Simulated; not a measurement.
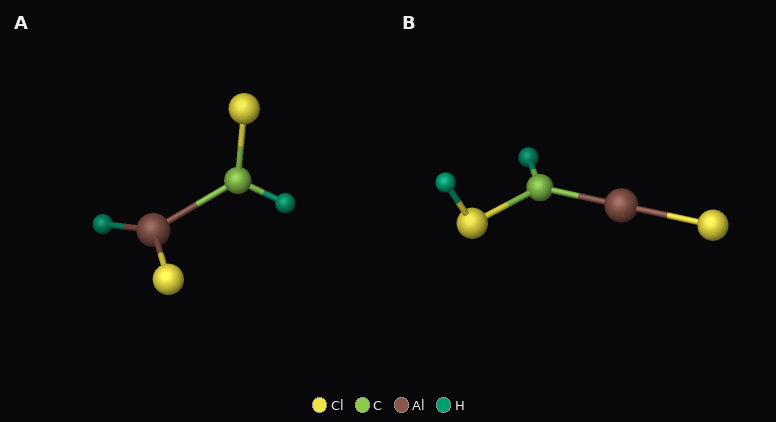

2 stationary structures of one formula. Charge +1, singlet. Geometries: PBE0-D4/def2-TZVP. Electronic energies: RHF-CCSD(T) (frozen core)/def2-TZVPP, without zero-point energy. No frequency run is at hand to confirm each as a minimum.

### Which structure is the most stable?

A is lowest (C1); B lies 26.6 kcal/mol above it (C1).

Give E(B) − E(A) in kcal/mol at these levels too: PBE0-D4/def2-TZVP; RHF-CCSD(T) (frozen core)/def2-TZVPP; B3LYP-D4/def2-TZVPP; PBE0-D4/def2-TZVPP; ωB97M-V/def2-TZVPP; PBE-D4/def2-TZVPP; r2SCAN-D4/def2-TZVPP.

| level | E(B) − E(A) (kcal/mol) |
| --- | --- |
| PBE0-D4/def2-TZVP | +22.8 |
| RHF-CCSD(T) (frozen core)/def2-TZVPP | +26.6 |
| B3LYP-D4/def2-TZVPP | +26.4 |
| PBE0-D4/def2-TZVPP | +22.3 |
| ωB97M-V/def2-TZVPP | +24.8 |
| PBE-D4/def2-TZVPP | +22.7 |
| r2SCAN-D4/def2-TZVPP | +24.5 |

Timing: 14 timed runs behind this (inputs of 6 atoms) took 2.4 to 68 s of wall time each (median 6.3 s), on 2 threads of Arm Neoverse V1. The hosts were shared, so the times are rough. The program was a development build.
